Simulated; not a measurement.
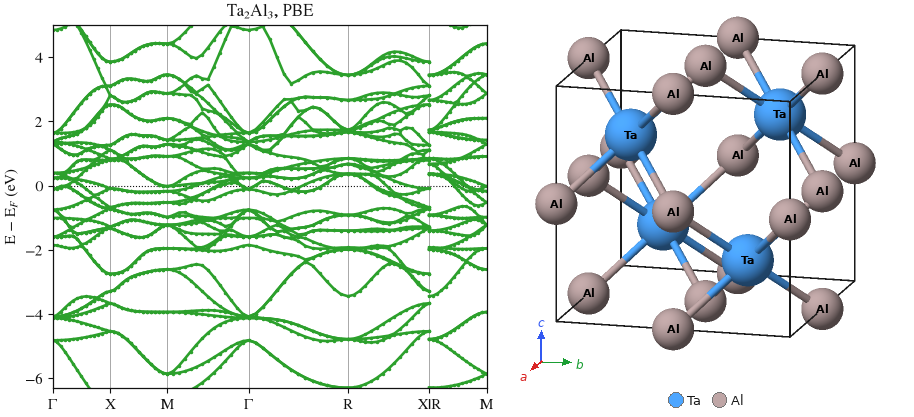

Band structure, beside the structure. Energies are counted from the Fermi level.

Calculation on Ta₂Al₃, space group Pn-3m, 10 atoms in the cell; a = 6.15 Å, b = 6.15 Å, c = 6.15 Å, α = 90.00°, β = 90.00°, γ = 90.00°.

Computed with an electronic-structure code: DFT PBE, scalar-relativistic, plane waves, PAW, no spin polarisation, 6×6×6 k mesh, 420 eV cutoff.

Is there a gap at the Fermi level?

A metal: bands cross the Fermi level along this path.

Which levels at Γ lie nearest to the Fermi level?

At Γ the nearest levels lie 0.12 eV below and 0.24 eV above the Fermi level.

The structure is an invented one, so it need not be a known or stable phase. Spin-orbit coupling is left out, which matters for Ta.

Timing: the PBE single point behind this (10 atoms in its input) took 3.6 min (wall time) on one thread of Arm Neoverse V1, with a peak memory of 0.84 GiB. The host was shared, so the time is rough. The program was a development build.
